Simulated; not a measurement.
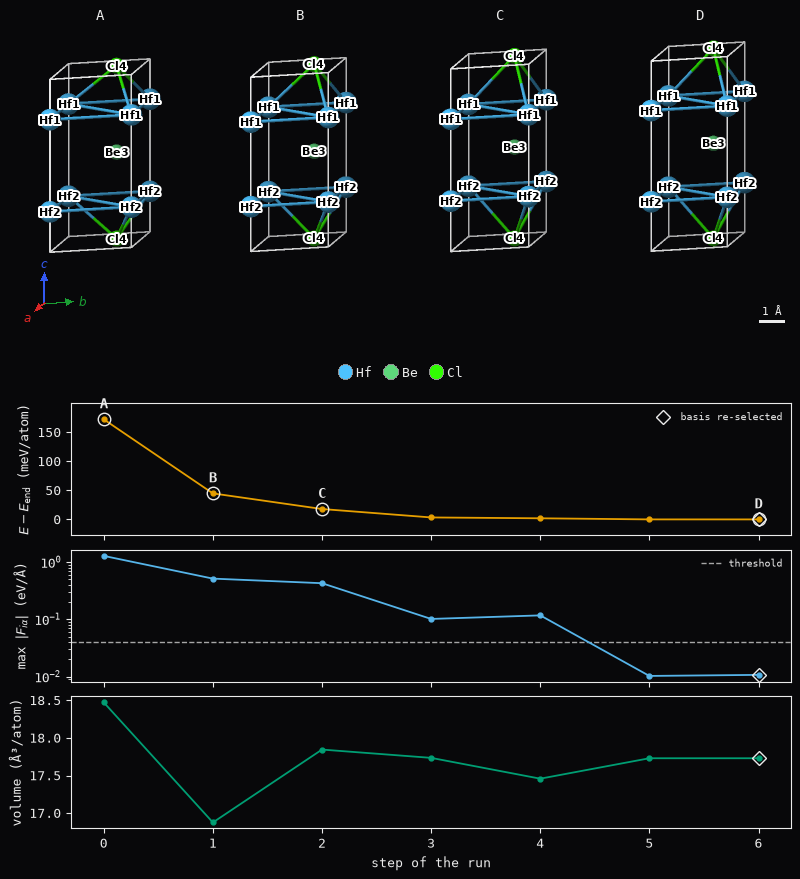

Frames of a relaxation of crystalline Hf2BeCl (a generated structure, set up in P-6m2) (coarse preliminary run), marked on the history of the run. The picture is a ball-and-stick view of the cell of the calculation, seen slightly off an axis.

Computed with an electronic-structure code, DFT PBE, scalar-relativistic, plane waves, PAW.

The input:
```yaml
crystal:
  lattice:
    - [3.458, 0.0, 0.0]
    - [-1.729, 2.99471585, 0.0]
    - [0.0, 0.0, 7.13491313]
  atoms:
    - { symbol: Hf, position: [0.0, 0.0, 0.76656246] }
    - { symbol: Hf, position: [0.0, 0.0, 0.23343754] }
    - { symbol: Be, position: [0.33333333, 0.66666667, 0.5] }
    - { symbol: Cl, position: [0.33333333, 0.66666667, 0.0] }
basis:
  ecutwfc: 420
kpoints:
  mp_grid: { grid: [6, 6, 4] }
hamiltonian:
  xc: pbe
scf:
  occupations: { method: gaussian, width: 0.1 }
  lower_state_search: "off"
output:
  forces: true
  stress: true
  eigenvalues: true
relax:
  adjacent_minimum: "off"
  f_tol: 0.04
  max_steps: 70
  cell: { stress_tol: 0.4 }
```

Launched with:
```bash
dft run input.yaml --threads 1 --pin off --max-ram 2048MiB --backend cpu --events-out ev --progress --plain --runs-dir out
```

Q: What happens along the run?

A: The energy falls by 172 meV per atom in 5 accepted moves (6 points after the start). The largest force component goes from 1.3 to 0.011 eV/Å. Pressure: −4.11 GPa at the start and −0.11 GPa at the end. The SCF was repeated once at an unchanged geometry on a basis and grid sized afresh for the cell, which shifted the energy by less than 0.05 meV per atom at most. The largest moves relative to the cell, 0.21 Å, are those of Hf1 and Hf2. Hf1 goes along −c. Cl and Be stay in place. The drawn cell changes as follows: a = b 3.458 → 3.231 Å (−6.6 %), c 7.135 → 7.845 Å (+10.0 %); the volume changes by −4.0 %. Among the contacts that change: Hf1–Hf2 3.331 → 4.079 Å, Hf1–Hf1 3.458 → 3.231 Å, Hf1–Cl4 2.600 → 2.764 Å, Hf1–Be3 2.757 → 2.650 Å. Among the angles between lasting bonds that change: Hf1–Cl4–Hf2 79.7° → 95.1°, Hf1–Cl4–Hf1 83.4° → 71.5°, Hf1–Cl4–Hf2 134.8° → 140.6°. The space group stays P-6m2 (No. 187). The run took 43 s on 1 thread of Intel(R) Xeon(R) Platinum 8375C CPU @ 2.90GHz (Ice Lake), on a shared host, peak memory 0.42 GiB. Energy changes below include the shifts from bases selected anew. From step 0 to 1: Hf atoms move most (0.17 Å), volume −8.6 %, energy −127 meV per atom. From step 1 to 2: Hf atoms move most (0.14 Å), volume +5.7 %, energy −26.9 meV per atom. From step 2 to 6: Hf atoms move most (0.13 Å), volume −0.6 %, energy −17.9 meV per atom.

```
step  E − E(0), meV/atom  largest force component, eV/Å  pressure, GPa  volume, Å³/atom                      note
   0                0.00                         1.2829          -4.11           18.472                          
   1             -127.44                         0.5142           4.18           16.876                          
   2             -154.32                         0.4274           0.06           17.845                          
   3             -168.83                         0.1015          -0.17           17.735                          
   4             -170.29                         0.1172           1.41           17.458                          
   5             -172.19                         0.0103          -0.12           17.730                          
   6             -172.21                         0.0107          -0.11           17.730  same geometry, new basis
```
